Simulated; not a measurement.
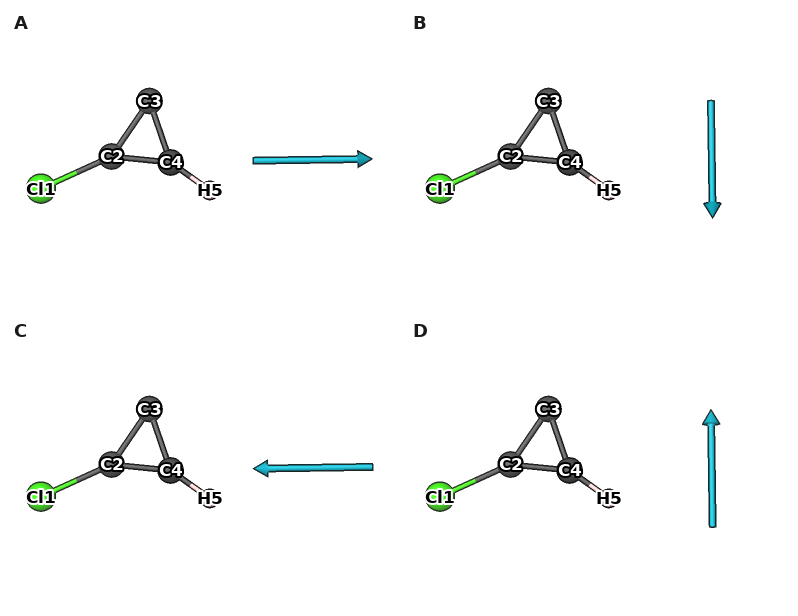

The same molecule four times, each with an arrow. The computed structure is the end point of a PBE-D4/def2-SVP optimisation. No frequency run is at hand to confirm it as a minimum. Level of theory: RKS PBE-D4/def2-SVP.

> Which arrow points along the dipole moment, from the negative to the positive end?

B. The dipole moment is 2.99 D; it points from the side of C3 to the side of H5 (the outermost atoms at the two ends).

The run behind this (5 atoms in its input) took 11 s of wall time on 2 threads of Arm Neoverse V1. The host was shared, and the program was a development build.
